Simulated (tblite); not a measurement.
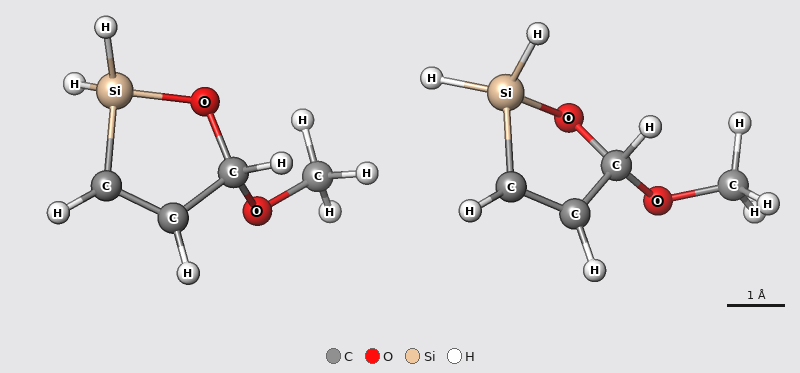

Two geometries of C₄H₈O₂Si, drawn at one scale. One is the start of a relaxation, the other its converged end. The picture is a ball-and-stick view, seen at a tilt.

Theory: GFN2-xTB geometry optimisation, gas phase in tblite. 

Which geometry has the lower energy?

Answer. The left one is the relaxed one. The energy falls by 95.7 kJ/mol in 114 geometry steps. The largest moves after the best rigid fit, 1.14 Å, are those of O and H atoms. By element the largest moves are O 1.14 Å, H 1.14 Å, C 0.60 Å, Si 0.20 Å. Among the contacts that change: O–Si 1.751 → 1.641 Å, C–C 1.447 → 1.506 Å, C–O 1.370 → 1.412 Å, C–H 1.133 → 1.093 Å. Among the angles between lasting bonds that change: C–O–Si 100.0° → 115.3°, C–C–H 131.2° → 122.8°, O–C–O 103.8° → 111.7°. Among other motions, torsion angles change about C–O by about 50°, C–O by about 50°, O–Si by about 40°.

The GFN2-xTB geometry optimisation behind this (15 atoms in its input) took 0.71 s of wall time on one thread of Arm Neoverse V1, with a peak memory of 0.18 GiB. The host was shared with other jobs, which can slow a run.
